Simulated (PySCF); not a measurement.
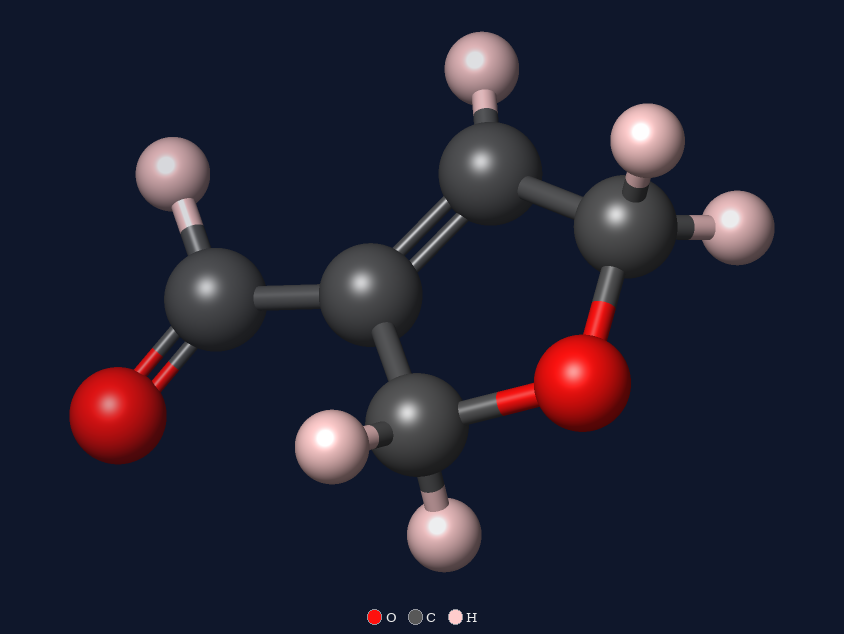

Geometry: a frame of a GFN2-xTB molecular-dynamics simulation, not a minimum. Level of theory: PBE0/pcSseg-1, gas phase (PySCF 2.14.0).

> Give the HOMO energy (Kohn–Sham orbital) at this level.

−7.26 eV.

> What is the LUMO energy (Kohn–Sham orbital)?

−2.16 eV.

> What is the dipole moment?

3.48 D.

Cost: the PBE0/pcSseg-1 NMR shielding run behind this (13 atoms in its input) took 39 s on one thread (processor not recorded).
